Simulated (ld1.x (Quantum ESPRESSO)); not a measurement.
**A TM potential for osmium, from input to tests**

Do these settings give a usable potential? It is generated, then checked for transferability, scattering, ghosts and hardness.

The numbers are computed with ld1.x (Quantum ESPRESSO) 7.5 (PBE, scalar-relativistic, spin-unpolarised reference atom).

## 1. Settings

Typed settings, in words:

```
element                        : osmium (Os, Z = 76)
type                           : norm-conserving Troullier–Martins (Kleinman–Bylander form)
frozen core                    : [Kr] 4d10 4f14
valence charge                 : 16
reference configuration        : 5s2 5p6 5d6 6s2 6p0
partial waves                  : 5p (bound): rc 1.45 bohr; 5d (bound): rc 1.55 bohr; 5f channel at 0.05 Ry: rc 1.75 bohr; 5s (bound): rc 1.70 bohr
occupied shells without a wave : 6s
local potential                : the s channel
core correction                : Bessel-smoothed model core inside 1.05 bohr
```

The nodes and maxima of the atom's own shells, from an earlier all-electron run, set the scale for the radii.

All-electron outer shells of the reference configuration (PBE, scalar-relativistic, ld1.x):

```json
{"shell": "4d", "level (eV)": "-272.86", "outermost node (bohr)": "0.21", "outermost maximum (bohr)": "0.44"}
{"shell": "5s", "level (eV)": "-91.55", "outermost node (bohr)": "0.51", "outermost maximum (bohr)": "0.91"}
{"shell": "4f", "level (eV)": "-51.98", "outermost node (bohr)": "–", "outermost maximum (bohr)": "0.40"}
{"shell": "5p", "level (eV)": "-50.84", "outermost node (bohr)": "0.55", "outermost maximum (bohr)": "1.03"}
{"shell": "5d", "level (eV)": "-6.25", "outermost node (bohr)": "0.60", "outermost maximum (bohr)": "1.36"}
{"shell": "6s", "level (eV)": "-6.15", "outermost node (bohr)": "1.20", "outermost maximum (bohr)": "2.48"}
{"shell": "6p", "level (eV)": "-1.27", "outermost node (bohr)": "1.44", "outermost maximum (bohr)": "3.56"}
```

## 2. The generation run

Os.in

```
 &input
   title='Os', zed=76., rel=1, dft='PBE', iswitch=3,
   config='[Xe] 4f14 5d6 5f-2 6s2 6p0',
   nld=4, rlderiv=1.90, eminld=-9.0, emaxld=5.0, deld=0.04
 /
 &inputp
   pseudotype=2, tm=.true., lloc=0,
   nlcc=.true., new_core_ps=.true., rcore=1.05,
   file_pseudopw='Os.UPF', file_wfcaegen='ae.wfc', file_wfcncgen='nc.wfc', file_beta='beta', file_chi='chi'
 /
4
5P  2  1   6.00   0.00  1.45  1.45  0.0
5D  3  2   6.00   0.00  1.55  1.55  0.0
5F  4  3  -2.00   0.05  1.75  1.75  0.0
5S  1  0   2.00   0.00  1.70  1.70  0.0
 &test
   configts(1)='5s2 5p6 5d6 6s2 6p0'
 /
```

The run is started by

```console
$ ld1.x < Os.in > Os.out
```

Output in Os.out (without the banner and most projector matrices):

```text
     Program LD1 v.7.5
     --------------------------- All-electron run ----------------------------

     Os
     scalar relativistic calculation

     atomic number is 76.00
     dft =PBE   lsd =0 sic =0 latt =0  beta=0.20 tr2=1.0E-14
     Exchange-correlation= PBE
                           (   1   4   3   4   0   0   0)
     mesh =1275 r(mesh) =  98.91557 a.u. xmin = -7.00 dx = 0.01250
     1 Ry =  13.60569312 eV, c = 137.03599908

     n l     nl                  e(Ry)          e(Ha)          e(eV)
     1 0     1S 1( 2.00)     -5430.1462     -2715.0731    -73880.9027
     2 0     2S 1( 2.00)      -945.6987      -472.8494    -12866.8869
     2 1     2P 1( 6.00)      -823.3600      -411.6800    -11202.3830
     3 0     3S 1( 2.00)      -220.0785      -110.0393     -2994.3208
     3 1     3P 1( 6.00)      -184.1637       -92.0819     -2505.6750
     4 0     4S 1( 2.00)       -46.4449       -23.2225      -631.9155
     4 1     4P 1( 6.00)       -34.6678       -17.3339      -471.6795
     3 2     3D 1(10.00)      -144.0773       -72.0387     -1960.2717
     5 0     5S 1( 2.00)        -6.7289        -3.3645       -91.5514
     5 1     5P 1( 6.00)        -3.7366        -1.8683       -50.8392
     4 2     4D 1(10.00)       -20.0549       -10.0275      -272.8609
     4 3     4F 1(14.00)        -3.8204        -1.9102       -51.9789
     5 2     5D 1( 6.00)        -0.4597        -0.2299        -6.2549
     6 0     6S 1( 2.00)        -0.4518        -0.2259        -6.1465
     6 1     6P 1( 0.00)        -0.0933        -0.0466        -1.2693

     final scf error:  2.4E-15 reached in  25 iterations

     Etot =  -34507.716204 Ry,  -17253.858102 Ha, -469501.397054 eV

     Ekin =   38256.971299 Ry,   19128.485650 Ha,  520512.611316 eV
     Encl =  -85532.524044 Ry,  -42766.262022 Ha,-1163729.274172 eV
     Eh   =   13444.156886 Ry,    6722.078443 Ha,  182917.072883 eV
     Exc  =    -676.320346 Ry,    -338.160173 Ha,   -9201.807080 eV

     normalization and overlap integrals

     s(1S/1S) =  1.000000  <r> =   0.0177  <r2> =    0.0004  r(max) =   0.0110
     s(2S/2S) =  1.000000  <r> =   0.0749  <r2> =    0.0066  r(max) =   0.0636
     s(2P/2P) =  1.000000  <r> =   0.0673  <r2> =    0.0055  r(max) =   0.0520
     s(3S/3S) =  1.000000  <r> =   0.1939  <r2> =    0.0430  r(max) =   0.1794
     s(3P/3P) =  1.000000  <r> =   0.1945  <r2> =    0.0439  r(max) =   0.1772
     s(4S/4S) =  1.000000  <r> =   0.4318  <r2> =    0.2104  r(max) =   0.4042
     s(4P/4P) =  1.000000  <r> =   0.4594  <r2> =    0.2400  r(max) =   0.4250
     s(3D/3D) =  1.000000  <r> =   0.1762  <r2> =    0.0364  r(max) =   0.1450
     s(5S/5S) =  1.000000  <r> =   1.0059  <r2> =    1.1360  r(max) =   0.9110
     s(5P/5P) =  1.000000  <r> =   1.1696  <r2> =    1.5498  r(max) =   1.0323
     s(4D/4D) =  1.000000  <r> =   0.4890  <r2> =    0.2767  r(max) =   0.4357
     s(4F/4F) =  1.000000  <r> =   0.5565  <r2> =    0.3822  r(max) =   0.4042
     s(5D/5D) =  1.000000  <r> =   1.8168  <r2> =    3.9997  r(max) =   1.3590
     s(6S/6S) =  1.000000  <r> =   2.9803  <r2> =   10.1824  r(max) =   2.4763
     s(6P/6P) =  1.000000  <r> =   4.6965  <r2> =   26.2011  r(max) =   3.5582

     ------------------------ End of All-electron run ------------------------

     --------------------- Generating NC pseudopotential ---------------------

      Generating local pot.: lloc=0, matching radius rcloc =   1.7000

      Computing core charge for nlcc:

       r > 1.06 : true rho core
      Core charge pseudized with two Bessel functions
      Integrated core pseudo-charge :  15.16

      Wfc   5P  rcut= 1.447  Using Troullier-Martins method

      Wfc   5D  rcut= 1.559  Using Troullier-Martins method

      Wfc   5F  rcut= 1.767  Using Troullier-Martins method

     ------------------- End of pseudopotential generation -------------------

     [... the all-electron block is printed once more ...]


     Computing logarithmic derivative in   1.89276

       Warning: n=2, l=0 expected 1 nodes, found 2
       Setting wfc to zero for this iteration
       (This warning will only be printed once per wavefunction)

       Warning: n=3, l=2 expected 0 nodes, found 1
       Setting wfc to zero for this iteration
       (This warning will only be printed once per wavefunction)

     Computing logarithmic derivative in   1.89276
     Computing the partial wave expansion
       no projector for channel:   0
     R is outside the sphere for l=    1 j= 0.00
     R is outside the sphere for l=    2 j= 0.00
     R is outside the sphere for l=    3 j= 0.00

     ---------------------- Testing the pseudopotential ----------------------

     Os
     scalar relativistic calculation

     atomic number is 76.00   valence charge is 16.00
     dft =PBE   lsd =0 sic =0 latt =0  beta=0.20 tr2=1.0E-14
     mesh =1275 r(mesh) =  98.91557 xmin = -7.00 dx = 0.01250

     n l     nl             e AE (Ry)        e PS (Ry)    De AE-PS (Ry)
     1 0     5S   1( 2.00)       -6.72891       -6.77244        0.04353  !
     2 1     5P   1( 6.00)       -3.73661       -3.77365        0.03703  !
     3 2     5D   1( 6.00)       -0.45972       -0.48526        0.02553  !
     2 0     6S   1( 2.00)       -0.45176       -0.69745        0.24569  !
     3 1     6P   1( 0.00)       -0.09329       -0.10051        0.00721  !

     eps = 3.7E-15  iter = 41

     Etot =  -34507.716204 Ry,  -17253.858102 Ha, -469501.397054 eV
     Etotps =  -226.157235 Ry,    -113.078617 Ha,   -3077.025933 eV

     Ekin =      56.786587 Ry,      28.393293 Ha,     772.620873 eV
     Encl =    -381.098462 Ry,    -190.549231 Ha,   -5185.108729 eV
     Ehrt =     154.800503 Ry,      77.400251 Ha,    2106.168137 eV
     Ecxc =     -60.106307 Ry,     -30.053154 Ha,    -817.787968 eV
     (Ecc =     -34.786990 Ry,     -17.393495 Ha,    -473.301116 eV)
     Epseu=       3.460445 Ry,       1.730223 Ha,      47.081754 eV

     ---------------------- End of pseudopotential test ----------------------
```

Run time: 2.3 s. Hardware: 1 thread, shared host. (Generation and the later configuration tests together.)

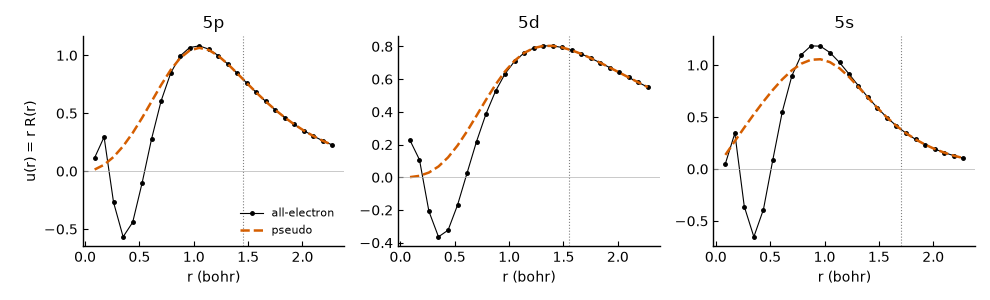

All-electron and pseudo partial waves (5p, 5d, 5s), with the matching radii dotted. The curves join 26 sampled radii, too few to resolve the innermost nodes.

(Part 1 of 2 ends here.)
